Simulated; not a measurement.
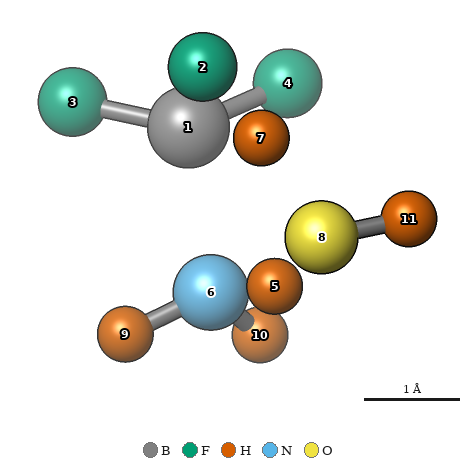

Figure 1. The structure as given in the input (ball-and-stick view, seen at a tilt; atoms are numbered from 1 in the order of the input). Bond lengths as drawn: B–F 1.31 to 1.32 Å, H–N 1.01 Å and H–O 0.96 Å.

**Molecular dynamics of BNH$_{5}$OF$_{3}$ (part 1 of 2)**

The run: molecular dynamics of BNH$_{5}$OF$_{3}$. Method and program: UKS revPBE-D4/6-31G.

It belongs to a series of runs on one base structure; here: dynamics from the start. Figures and captions count atoms from 1; the log counts them from 0 in places.

Input file:
```yaml
crystal:
  periodic: [false, false, false]
  atoms:
    - { symbol: B, position_ang: [-0.4195, -1.2307, 0.0573] }
    - { symbol: F, position_ang: [1.1534, -0.9575, 0.5781] }
    - { symbol: F, position_ang: [-0.3857, -2.2623, -0.7566] }
    - { symbol: F, position_ang: [-1.1473, -1.2711, 1.1582] }
    - { symbol: H, position_ang: [0.1998, 1.1302, -0.2224] }
    - { symbol: "N", position_ang: [-0.6963, 0.3229, -0.8079] }
    - { symbol: H, position_ang: [1.3933, 0.2228, 0.623] }
    - { symbol: O, position_ang: [1.1992, 1.4717, 0.4951] }
    - { symbol: H, position_ang: [-0.493, 0.1997, -1.7889] }
    - { symbol: H, position_ang: [-1.6523, 0.6187, -0.6771] }
    - { symbol: H, position_ang: [0.8486, 1.7555, 1.3412] }
magnetization:
  spin_polarized: true
basis:
  gaussian: { orbitals: "6-31G" }
hamiltonian:
  xc: revpbe
  dispersion: d4
md:
  timestep: 0.5
  n_steps: 150
  ensemble: nve
  temperature: 100.0
  initial_velocities: maxwell_boltzmann
  seed: 738809
```

Run on 1 thread of Arm Neoverse V2, 24 GiB of memory available, shared host.

Command:
```bash
dft run input.yaml --threads 1 --pin off --max-ram 2048MiB --backend cpu --events-out ev --progress --plain --runs-dir out
```

Output:
```
Engine: dft, aarch64-unknown-linux-gnu
Functional definition: revPBE
  parameter kappa = 1.245
  parameter beta = 0.06672455060314922
  exchange = pbe_x(kappa = kappa, mu = beta*pi^2/3)
  correlation = pbe_c(beta = beta)
811 factors; integrals over basis functions are off by at most 2.1e-4 eV
mean field evaluation 1: about -12432.6611 eV, gradient 5.3e1 eV
mean field evaluation 2: about -12413.4742 eV, gradient 8.7e1 eV
mean field evaluation 4: about -12442.5014 eV, gradient 4.5e0 eV
mean field evaluation 8: about -12442.5530 eV, gradient 8.9e-2 eV
mean field evaluation 16: about -12442.5530 eV, gradient 1.7e-5 eV
mean field -12442.55298622 eV, -457.2553883781 hartree, gradient 1.7e-5 eV, S^2 0.000000; 0 other end points of the search recorded, 0 dependent functions left out
the calculation of the forces begins
reference -12442.55301514 eV, -457.2553894412 hartree; 26, 26 occupied and 38, 38 virtual orbitals, 811 factors
md step     0: t =     0.00 fs  T =   100.0 K  F+E_penalty+E_count = -12443.11864912 eV  E_kin = 0.116334 eV  conserved = -12443.00231512 eV  (27 SCF iters)
these checks for a lower state are left out or cut short: starts, cluster_reference, orbital_swaps, neighbouring_geometries, increment
811 factors; integrals over basis functions are off by at most 2.0e-4 eV
mean field -12442.56964227 eV, -457.2560004768 hartree, gradient 1.4e-5 eV, S^2 0.000000; 0 other end points of the search recorded, 0 dependent functions left out
the calculation of the forces begins
reference -12442.56967117 eV, -457.2560015388 hartree; 26, 26 occupied and 38, 38 virtual orbitals, 811 factors
md step     1: t =     0.50 fs  T =   114.2 K  F+E_penalty+E_count = -12443.13542069 eV  E_kin = 0.132872 eV  conserved = -12443.00254854 eV  (29 SCF iters, 3 dispersion substeps)
[... from here on the SCF iterations and repeated set-up lines of each step are left out, up to the last step ...]
md step     2: t =     1.00 fs  T =   148.2 K  F+E_penalty+E_count = -12443.17532753 eV  E_kin = 0.172391 eV  conserved = -12443.00293658 eV  (29 SCF iters, 3 dispersion substeps)
md step     3: t =     1.50 fs  T =   196.8 K  F+E_penalty+E_count = -12443.23228102 eV  E_kin = 0.228957 eV  conserved = -12443.00332378 eV  (29 SCF iters, 3 dispersion substeps)
md step     4: t =     2.00 fs  T =   254.9 K  F+E_penalty+E_count = -12443.30012158 eV  E_kin = 0.296526 eV  conserved = -12443.00359586 eV  (29 SCF iters, 3 dispersion substeps)
md step     5: t =     2.50 fs  T =   318.7 K  F+E_penalty+E_count = -12443.37445083 eV  E_kin = 0.370730 eV  conserved = -12443.00372071 eV  (29 SCF iters, 3 dispersion substeps)
md step     6: t =     3.00 fs  T =   386.4 K  F+E_penalty+E_count = -12443.45323176 eV  E_kin = 0.449485 eV  conserved = -12443.00374698 eV  (28 SCF iters, 3 dispersion substeps)
md step     7: t =     3.50 fs  T =   457.6 K  F+E_penalty+E_count = -12443.53614346 eV  E_kin = 0.532361 eV  conserved = -12443.00378269 eV  (28 SCF iters, 3 dispersion substeps)
md step     8: t =     4.00 fs  T =   532.1 K  F+E_penalty+E_count = -12443.62302981 eV  E_kin = 0.619067 eV  conserved = -12443.00396292 eV  (28 SCF iters, 3 dispersion substeps)
md step     9: t =     4.50 fs  T =   608.2 K  F+E_penalty+E_count = -12443.71198584 eV  E_kin = 0.707589 eV  conserved = -12443.00439714 eV  (27 SCF iters, 3 dispersion substeps)
md step    10: t =     5.00 fs  T =   681.5 K  F+E_penalty+E_count = -12443.79790212 eV  E_kin = 0.792812 eV  conserved = -12443.00508979 eV  (27 SCF iters, 3 dispersion substeps)
md step    11: t =     5.50 fs  T =   745.1 K  F+E_penalty+E_count = -12443.87268144 eV  E_kin = 0.866849 eV  conserved = -12443.00583287 eV  (28 SCF iters, 3 dispersion substeps)
md step    12: t =     6.00 fs  T =   792.8 K  F+E_penalty+E_count = -12443.92850056 eV  E_kin = 0.922300 eV  conserved = -12443.00620035 eV  (28 SCF iters, 3 dispersion substeps)
md step    13: t =     6.50 fs  T =   823.5 K  F+E_penalty+E_count = -12443.96383154 eV  E_kin = 0.957977 eV  conserved = -12443.00585454 eV  (28 SCF iters, 3 dispersion substeps)
md step    14: t =     7.00 fs  T =   844.3 K  F+E_penalty+E_count = -12443.98739523 eV  E_kin = 0.982228 eV  conserved = -12443.00516676 eV  (28 SCF iters, 3 dispersion substeps)
md step    15: t =     7.50 fs  T =   865.2 K  F+E_penalty+E_count = -12444.01177610 eV  E_kin = 1.006465 eV  conserved = -12443.00531061 eV  (28 SCF iters, 3 dispersion substeps)
md step    16: t =     8.00 fs  T =   885.4 K  F+E_penalty+E_count = -12444.03694175 eV  E_kin = 1.030008 eV  conserved = -12443.00693409 eV  (28 SCF iters, 3 dispersion substeps)
md step    17: t =     8.50 fs  T =   888.4 K  F+E_penalty+E_count = -12444.04234357 eV  E_kin = 1.033534 eV  conserved = -12443.00881001 eV  (28 SCF iters, 3 dispersion substeps)
md step    18: t =     9.00 fs  T =   856.1 K  F+E_penalty+E_count = -12444.00474382 eV  E_kin = 0.995946 eV  conserved = -12443.00879757 eV  (28 SCF iters, 3 dispersion substeps)
md step    19: t =     9.50 fs  T =   792.2 K  F+E_penalty+E_count = -12443.92785564 eV  E_kin = 0.921594 eV  conserved = -12443.00626148 eV  (26 SCF iters, 3 dispersion substeps)
md step    20: t =    10.00 fs  T =   728.0 K  F+E_penalty+E_count = -12443.85015408 eV  E_kin = 0.846964 eV  conserved = -12443.00319022 eV  (28 SCF iters, 3 dispersion substeps)
md step    21: t =    10.50 fs  T =   699.4 K  F+E_penalty+E_count = -12443.81605576 eV  E_kin = 0.813680 eV  conserved = -12443.00237584 eV  (28 SCF iters, 3 dispersion substeps)
md step    22: t =    11.00 fs  T =   715.8 K  F+E_penalty+E_count = -12443.83688741 eV  E_kin = 0.832665 eV  conserved = -12443.00422235 eV  (28 SCF iters, 3 dispersion substeps)
md step    23: t =    11.50 fs  T =   754.8 K  F+E_penalty+E_count = -12443.88470689 eV  E_kin = 0.878122 eV  conserved = -12443.00658517 eV  (28 SCF iters, 3 dispersion substeps)
md step    24: t =    12.00 fs  T =   785.7 K  F+E_penalty+E_count = -12443.92167868 eV  E_kin = 0.914075 eV  conserved = -12443.00760344 eV  (29 SCF iters, 3 dispersion substeps)
md step    25: t =    12.50 fs  T =   791.3 K  F+E_penalty+E_count = -12443.92772345 eV  E_kin = 0.920592 eV  conserved = -12443.00713117 eV  (28 SCF iters, 3 dispersion substeps)
md step    26: t =    13.00 fs  T =   772.8 K  F+E_penalty+E_count = -12443.90493216 eV  E_kin = 0.898996 eV  conserved = -12443.00593606 eV  (29 SCF iters, 3 dispersion substeps)
md step    27: t =    13.50 fs  T =   741.7 K  F+E_penalty+E_count = -12443.86757907 eV  E_kin = 0.862831 eV  conserved = -12443.00474846 eV  (26 SCF iters, 3 dispersion substeps)
md step    28: t =    14.00 fs  T =   711.1 K  F+E_penalty+E_count = -12443.83128815 eV  E_kin = 0.827303 eV  conserved = -12443.00398543 eV  (26 SCF iters, 3 dispersion substeps)
md step    29: t =    14.50 fs  T =   689.8 K  F+E_penalty+E_count = -12443.80629015 eV  E_kin = 0.802465 eV  conserved = -12443.00382542 eV  (25 SCF iters, 3 dispersion substeps)
md step    30: t =    15.00 fs  T =   679.1 K  F+E_penalty+E_count = -12443.79431711 eV  E_kin = 0.790027 eV  conserved = -12443.00429001 eV  (26 SCF iters, 3 dispersion substeps)
md step    31: t =    15.50 fs  T =   673.0 K  F+E_penalty+E_count = -12443.78820327 eV  E_kin = 0.782984 eV  conserved = -12443.00521938 eV  (28 SCF iters, 3 dispersion substeps)
md step    32: t =    16.00 fs  T =   660.5 K  F+E_penalty+E_count = -12443.77458870 eV  E_kin = 0.768415 eV  conserved = -12443.00617347 eV  (29 SCF iters, 3 dispersion substeps)
md step    33: t =    16.50 fs  T =   631.4 K  F+E_penalty+E_count = -12443.74094678 eV  E_kin = 0.734531 eV  conserved = -12443.00641621 eV  (29 SCF iters, 3 dispersion substeps)
md step    34: t =    17.00 fs  T =   585.6 K  F+E_penalty+E_count = -12443.68654319 eV  E_kin = 0.681262 eV  conserved = -12443.00528132 eV  (29 SCF iters, 3 dispersion substeps)
md step    35: t =    17.50 fs  T =   540.0 K  F+E_penalty+E_count = -12443.63124444 eV  E_kin = 0.628228 eV  conserved = -12443.00301659 eV  (29 SCF iters, 3 dispersion substeps)
md step    36: t =    18.00 fs  T =   523.6 K  F+E_penalty+E_count = -12443.61029577 eV  E_kin = 0.609094 eV  conserved = -12443.00120154 eV  (29 SCF iters, 3 dispersion substeps)
md step    37: t =    18.50 fs  T =   558.2 K  F+E_penalty+E_count = -12443.65085219 eV  E_kin = 0.649414 eV  conserved = -12443.00143825 eV  (29 SCF iters, 3 dispersion substeps)
md step    38: t =    19.00 fs  T =   641.1 K  F+E_penalty+E_count = -12443.74934570 eV  E_kin = 0.745835 eV  conserved = -12443.00351057 eV  (28 SCF iters, 3 dispersion substeps)
md step    39: t =    19.50 fs  T =   746.6 K  F+E_penalty+E_count = -12443.87436110 eV  E_kin = 0.868584 eV  conserved = -12443.00577707 eV  (28 SCF iters, 3 dispersion substeps)
md step    40: t =    20.00 fs  T =   845.0 K  F+E_penalty+E_count = -12443.99005413 eV  E_kin = 0.982998 eV  conserved = -12443.00705639 eV  (27 SCF iters, 3 dispersion substeps)
md step    41: t =    20.50 fs  T =   917.3 K  F+E_penalty+E_count = -12444.07444585 eV  E_kin = 1.067083 eV  conserved = -12443.00736276 eV  (27 SCF iters, 3 dispersion substeps)
md step    42: t =    21.00 fs  T =   957.2 K  F+E_penalty+E_count = -12444.12089630 eV  E_kin = 1.113564 eV  conserved = -12443.00733246 eV  (27 SCF iters, 3 dispersion substeps)
md step    43: t =    21.50 fs  T =   964.7 K  F+E_penalty+E_count = -12444.12975991 eV  E_kin = 1.122250 eV  conserved = -12443.00750971 eV  (28 SCF iters, 3 dispersion substeps)
md step    44: t =    22.00 fs  T =   939.4 K  F+E_penalty+E_count = -12444.10080216 eV  E_kin = 1.092889 eV  conserved = -12443.00791272 eV  (28 SCF iters, 3 dispersion substeps)
md step    45: t =    22.50 fs  T =   881.5 K  F+E_penalty+E_count = -12444.03329124 eV  E_kin = 1.025482 eV  conserved = -12443.00780941 eV  (27 SCF iters, 3 dispersion substeps)
md step    46: t =    23.00 fs  T =   800.0 K  F+E_penalty+E_count = -12443.93664177 eV  E_kin = 0.930633 eV  conserved = -12443.00600921 eV  (27 SCF iters, 3 dispersion substeps)
md step    47: t =    23.50 fs  T =   725.1 K  F+E_penalty+E_count = -12443.84585794 eV  E_kin = 0.843526 eV  conserved = -12443.00233238 eV  (27 SCF iters, 3 dispersion substeps)
md step    48: t =    24.00 fs  T =   705.5 K  F+E_penalty+E_count = -12443.82007147 eV  E_kin = 0.820715 eV  conserved = -12442.99935610 eV  (27 SCF iters, 3 dispersion substeps)
md step    49: t =    24.50 fs  T =   775.9 K  F+E_penalty+E_count = -12443.90329004 eV  E_kin = 0.902631 eV  conserved = -12443.00065944 eV  (28 SCF iters, 3 dispersion substeps)
md step    50: t =    25.00 fs  T =   919.1 K  F+E_penalty+E_count = -12444.07521413 eV  E_kin = 1.069186 eV  conserved = -12443.00602813 eV  (27 SCF iters, 3 dispersion substeps)
md step    51: t =    25.50 fs  T =  1069.0 K  F+E_penalty+E_count = -12444.25506921 eV  E_kin = 1.243640 eV  conserved = -12443.01142921 eV  (27 SCF iters, 3 dispersion substeps)
md step    52: t =    26.00 fs  T =  1156.3 K  F+E_penalty+E_count = -12444.35883834 eV  E_kin = 1.345183 eV  conserved = -12443.01365565 eV  (27 SCF iters, 3 dispersion substeps)
md step    53: t =    26.50 fs  T =  1148.7 K  F+E_penalty+E_count = -12444.34849705 eV  E_kin = 1.336342 eV  conserved = -12443.01215534 eV  (27 SCF iters, 3 dispersion substeps)
md step    54: t =    27.00 fs  T =  1061.7 K  F+E_penalty+E_count = -12444.24328181 eV  E_kin = 1.235174 eV  conserved = -12443.00810772 eV  (27 SCF iters, 3 dispersion substeps)
md step    55: t =    27.50 fs  T =   943.9 K  F+E_penalty+E_count = -12444.10192535 eV  E_kin = 1.098025 eV  conserved = -12443.00390005 eV  (28 SCF iters, 3 dispersion substeps)
md step    56: t =    28.00 fs  T =   845.7 K  F+E_penalty+E_count = -12443.98590832 eV  E_kin = 0.983843 eV  conserved = -12443.00206509 eV  (27 SCF iters, 3 dispersion substeps)
md step    57: t =    28.50 fs  T =   790.0 K  F+E_penalty+E_count = -12443.92210719 eV  E_kin = 0.918994 eV  conserved = -12443.00311279 eV  (27 SCF iters, 3 dispersion substeps)
md step    58: t =    29.00 fs  T =   764.6 K  F+E_penalty+E_count = -12443.89477494 eV  E_kin = 0.889541 eV  conserved = -12443.00523377 eV  (28 SCF iters, 3 dispersion substeps)
md step    59: t =    29.50 fs  T =   742.8 K  F+E_penalty+E_count = -12443.87067680 eV  E_kin = 0.864166 eV  conserved = -12443.00651117 eV  (27 SCF iters, 3 dispersion substeps)
md step    60: t =    30.00 fs  T =   705.9 K  F+E_penalty+E_count = -12443.82759062 eV  E_kin = 0.821192 eV  conserved = -12443.00639817 eV  (28 SCF iters, 3 dispersion substeps)
md step    61: t =    30.50 fs  T =   652.3 K  F+E_penalty+E_count = -12443.76418972 eV  E_kin = 0.758842 eV  conserved = -12443.00534754 eV  (28 SCF iters, 3 dispersion substeps)
md step    62: t =    31.00 fs  T =   593.6 K  F+E_penalty+E_count = -12443.69454050 eV  E_kin = 0.690531 eV  conserved = -12443.00400987 eV  (28 SCF iters, 3 dispersion substeps)
md step    63: t =    31.50 fs  T =   546.3 K  F+E_penalty+E_count = -12443.63842890 eV  E_kin = 0.635566 eV  conserved = -12443.00286322 eV  (29 SCF iters, 3 dispersion substeps)
md step    64: t =    32.00 fs  T =   525.6 K  F+E_penalty+E_count = -12443.61360888 eV  E_kin = 0.611416 eV  conserved = -12443.00219329 eV  (29 SCF iters, 3 dispersion substeps)
md step    65: t =    32.50 fs  T =   540.4 K  F+E_penalty+E_count = -12443.63087616 eV  E_kin = 0.628692 eV  conserved = -12443.00218433 eV  (28 SCF iters, 3 dispersion substeps)
md step    66: t =    33.00 fs  T =   591.4 K  F+E_penalty+E_count = -12443.69095447 eV  E_kin = 0.687968 eV  conserved = -12443.00298635 eV  (27 SCF iters, 3 dispersion substeps)
md step    67: t =    33.50 fs  T =   668.4 K  F+E_penalty+E_count = -12443.78232074 eV  E_kin = 0.777625 eV  conserved = -12443.00469533 eV  (27 SCF iters, 3 dispersion substeps)
md step    68: t =    34.00 fs  T =   750.6 K  F+E_penalty+E_count = -12443.88034329 eV  E_kin = 0.873160 eV  conserved = -12443.00718378 eV  (27 SCF iters, 3 dispersion substeps)
md step    69: t =    34.50 fs  T =   808.5 K  F+E_penalty+E_count = -12443.95030089 eV  E_kin = 0.940535 eV  conserved = -12443.00976580 eV  (27 SCF iters, 3 dispersion substeps)
md step    70: t =    35.00 fs  T =   814.8 K  F+E_penalty+E_count = -12443.95889378 eV  E_kin = 0.947926 eV  conserved = -12443.01096804 eV  (27 SCF iters, 3 dispersion substeps)
md step    71: t =    35.50 fs  T =   762.5 K  F+E_penalty+E_count = -12443.89622967 eV  E_kin = 0.886997 eV  conserved = -12443.00923298 eV  (27 SCF iters, 3 dispersion substeps)
md step    72: t =    36.00 fs  T =   680.0 K  F+E_penalty+E_count = -12443.79610897 eV  E_kin = 0.791078 eV  conserved = -12443.00503118 eV  (27 SCF iters, 3 dispersion substeps)
md step    73: t =    36.50 fs  T =   622.3 K  F+E_penalty+E_count = -12443.72565862 eV  E_kin = 0.723969 eV  conserved = -12443.00168913 eV  (28 SCF iters, 3 dispersion substeps)
md step    74: t =    37.00 fs  T =   632.2 K  F+E_penalty+E_count = -12443.73725908 eV  E_kin = 0.735507 eV  conserved = -12443.00175248 eV  (27 SCF iters, 3 dispersion substeps)
md step    75: t =    37.50 fs  T =   711.7 K  F+E_penalty+E_count = -12443.83209213 eV  E_kin = 0.827903 eV  conserved = -12443.00418913 eV  (27 SCF iters, 3 dispersion substeps)
md step    76: t =    38.00 fs  T =   829.2 K  F+E_penalty+E_count = -12443.97173259 eV  E_kin = 0.964640 eV  conserved = -12443.00709241 eV  (26 SCF iters, 3 dispersion substeps)
md step    77: t =    38.50 fs  T =   942.7 K  F+E_penalty+E_count = -12444.10611571 eV  E_kin = 1.096634 eV  conserved = -12443.00948206 eV  (28 SCF iters, 3 dispersion substeps)
md step    78: t =    39.00 fs  T =  1015.2 K  F+E_penalty+E_count = -12444.19163239 eV  E_kin = 1.181052 eV  conserved = -12443.01058066 eV  (28 SCF iters, 3 dispersion substeps)
md step    79: t =    39.50 fs  T =  1026.6 K  F+E_penalty+E_count = -12444.20438714 eV  E_kin = 1.194325 eV  conserved = -12443.01006165 eV  (29 SCF iters, 3 dispersion substeps)
md step    80: t =    40.00 fs  T =   977.8 K  F+E_penalty+E_count = -12444.14590130 eV  E_kin = 1.137499 eV  conserved = -12443.00840189 eV  (27 SCF iters, 3 dispersion substeps)
md step    81: t =    40.50 fs  T =   885.9 K  F+E_penalty+E_count = -12444.03696720 eV  E_kin = 1.030597 eV  conserved = -12443.00637062 eV  (27 SCF iters, 3 dispersion substeps)
md step    82: t =    41.00 fs  T =   775.2 K  F+E_penalty+E_count = -12443.90631009 eV  E_kin = 0.901797 eV  conserved = -12443.00451270 eV  (28 SCF iters, 3 dispersion substeps)
md step    83: t =    41.50 fs  T =   669.3 K  F+E_penalty+E_count = -12443.78172479 eV  E_kin = 0.778662 eV  conserved = -12443.00306316 eV  (25 SCF iters, 3 dispersion substeps)
md step    84: t =    42.00 fs  T =   587.6 K  F+E_penalty+E_count = -12443.68565018 eV  E_kin = 0.683576 eV  conserved = -12443.00207377 eV  (25 SCF iters, 3 dispersion substeps)
md step    85: t =    42.50 fs  T =   543.4 K  F+E_penalty+E_count = -12443.63370327 eV  E_kin = 0.632159 eV  conserved = -12443.00154402 eV  (25 SCF iters, 3 dispersion substeps)
md step    86: t =    43.00 fs  T =   544.0 K  F+E_penalty+E_count = -12443.63429872 eV  E_kin = 0.632808 eV  conserved = -12443.00149056 eV  (25 SCF iters, 3 dispersion substeps)
md step    87: t =    43.50 fs  T =   589.9 K  F+E_penalty+E_count = -12443.68821988 eV  E_kin = 0.686248 eV  conserved = -12443.00197188 eV  (25 SCF iters, 3 dispersion substeps)
md step    88: t =    44.00 fs  T =   674.5 K  F+E_penalty+E_count = -12443.78775285 eV  E_kin = 0.784682 eV  conserved = -12443.00307068 eV  (25 SCF iters, 3 dispersion substeps)
md step    89: t =    44.50 fs  T =   782.9 K  F+E_penalty+E_count = -12443.91564364 eV  E_kin = 0.910794 eV  conserved = -12443.00484961 eV  (25 SCF iters, 3 dispersion substeps)
md step    90: t =    45.00 fs  T =   891.8 K  F+E_penalty+E_count = -12444.04468730 eV  E_kin = 1.037434 eV  conserved = -12443.00725345 eV  (27 SCF iters, 3 dispersion substeps)
md step    91: t =    45.50 fs  T =   971.0 K  F+E_penalty+E_count = -12444.13948675 eV  E_kin = 1.129553 eV  conserved = -12443.00993359 eV  (28 SCF iters, 3 dispersion substeps)
md step    92: t =    46.00 fs  T =   989.3 K  F+E_penalty+E_count = -12444.16293988 eV  E_kin = 1.150941 eV  conserved = -12443.01199919 eV  (28 SCF iters, 3 dispersion substeps)
md step    93: t =    46.50 fs  T =   927.3 K  F+E_penalty+E_count = -12444.09068860 eV  E_kin = 1.078774 eV  conserved = -12443.01191435 eV  (28 SCF iters, 3 dispersion substeps)
md step    94: t =    47.00 fs  T =   795.5 K  F+E_penalty+E_count = -12443.93364207 eV  E_kin = 0.925393 eV  conserved = -12443.00824881 eV  (27 SCF iters, 3 dispersion substeps)
md step    95: t =    47.50 fs  T =   647.8 K  F+E_penalty+E_count = -12443.75555522 eV  E_kin = 0.753663 eV  conserved = -12443.00189239 eV  (28 SCF iters, 3 dispersion substeps)
md step    96: t =    48.00 fs  T =   564.8 K  F+E_penalty+E_count = -12443.65454327 eV  E_kin = 0.657003 eV  conserved = -12442.99754074 eV  (28 SCF iters, 3 dispersion substeps)
md step    97: t =    48.50 fs  T =   596.7 K  F+E_penalty+E_count = -12443.69390151 eV  E_kin = 0.694190 eV  conserved = -12442.99971135 eV  (28 SCF iters, 3 dispersion substeps)
md step    98: t =    49.00 fs  T =   717.1 K  F+E_penalty+E_count = -12443.84081156 eV  E_kin = 0.834271 eV  conserved = -12443.00654007 eV  (28 SCF iters, 3 dispersion substeps)
md step    99: t =    49.50 fs  T =   843.1 K  F+E_penalty+E_count = -12443.99276624 eV  E_kin = 0.980763 eV  conserved = -12443.01200343 eV  (28 SCF iters, 3 dispersion substeps)
md step   100: t =    50.00 fs  T =   901.7 K  F+E_penalty+E_count = -12444.06206532 eV  E_kin = 1.048992 eV  conserved = -12443.01307338 eV  (28 SCF iters, 3 dispersion substeps)
md step   101: t =    50.50 fs  T =   870.3 K  F+E_penalty+E_count = -12444.02337518 eV  E_kin = 1.012474 eV  conserved = -12443.01090110 eV  (28 SCF iters, 3 dispersion substeps)
md step   102: t =    51.00 fs  T =   768.8 K  F+E_penalty+E_count = -12443.90202289 eV  E_kin = 0.894330 eV  conserved = -12443.00769265 eV  (28 SCF iters, 3 dispersion substeps)
md step   103: t =    51.50 fs  T =   634.4 K  F+E_penalty+E_count = -12443.74281718 eV  E_kin = 0.737995 eV  conserved = -12443.00482265 eV  (28 SCF iters, 3 dispersion substeps)
```

Timing: the revPBE-D4/6-31G dynamics run behind this (11 atoms in its input) took 9.2 min of wall time on one thread of Arm Neoverse V2. The machine was shared, so the time is rough. The program was a development build.
